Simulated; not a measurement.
# Counting the atoms in a cell of HfSi

HfSi in the cubic space group F4̄3m, with a = 6.048 Å. Cell and atoms were relaxed with r²SCAN.

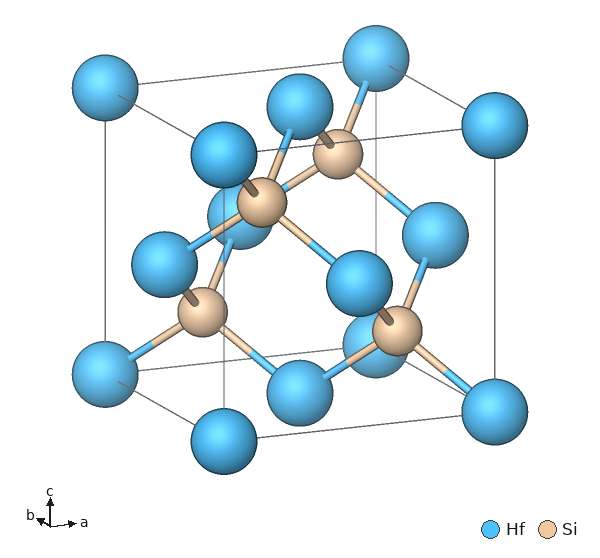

An atom on a face belongs half to this cell, one on an edge a quarter and one at a corner an eighth, since the neighbouring cells share it. That gives:

| element | place | drawn | share of each | atoms |
| --- | --- | --- | --- | --- |
| Hf | at a corner | 8 | 1/8 | 1 |
| Hf | on a face | 6 | 1/2 | 3 |
| Si | inside | 4 | 1 | 4 |

So the cell holds 4 Hf and 4 Si, which is four formula units of HfSi.

Its volume is 221.24 Å³ and the atoms in it weigh 826.30 u, so the density is 826.30 × 1.6605 / 221.24 = 6.20 g/cm³.

The structure was constructed for the calculation and doesn't come from an experiment.

The run (cell relaxation, r2SCAN, HfSi, 2 atoms, k-mesh 12×12×12, cutoff 500 eV) took 4.6 s on 4 threads of AMD EPYC 9R45 (Zen 5), shared host.
